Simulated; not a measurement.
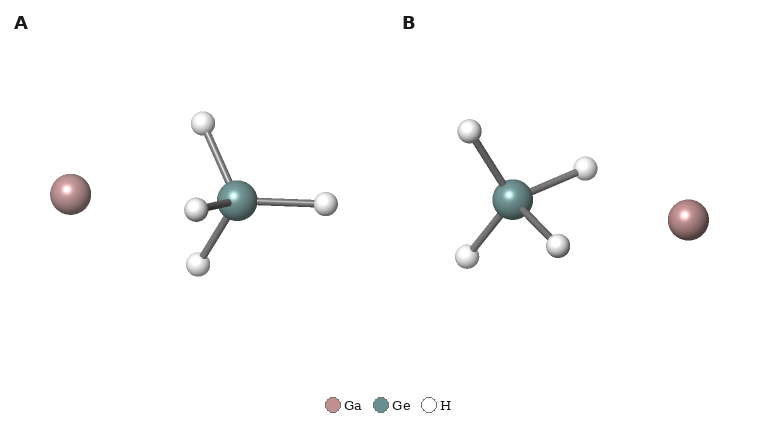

2 stationary structures of one formula. The species has charge +1 and is a spin singlet. Geometries: PBE-D4/def2-SVP. Electronic energies: PBE-D4/def2-SVP, without zero-point energy. No frequency run is at hand to confirm each as a minimum.

Question: Rank them by energy, lowest first.

Answer: B is lowest; A lies 0.087 eV above it.

Of two timed runs behind this (inputs of 6 atoms), the shorter took 7.5 s of wall time and the longer 15 s, on 2 threads of Arm Neoverse V1. The hosts were shared, and the program was a development build.
